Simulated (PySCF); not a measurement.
```xyz
4
charge 0, multiplicity 1
Br    1.8364   -0.3587   -0.2525
B    -0.0419   -0.0814   -0.2699
Br   -0.7514    1.5652   -0.8952
Br   -1.2101   -1.4507    0.3351
```

The computed structure is the end point of a PBE0-D3(BJ)/def2-SVP optimisation. No frequency run is at hand to confirm it as a minimum.

Work out the structure from the coordinates.

The molecule is BBr₃. As SMILES it reads `BrB(Br)Br`. The point group is D3h. All atoms lie on one plane. Coordination: 1 B trigonal planar.

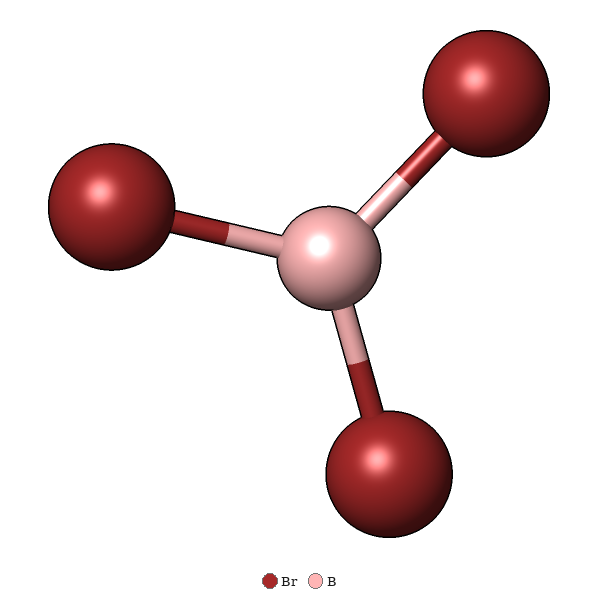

Time and hardware: the run behind this (4 atoms in its input) took 11 s of wall time on one thread of Arm Neoverse N1, with a peak memory of 0.48 GiB. The host was shared, so the time is rough.
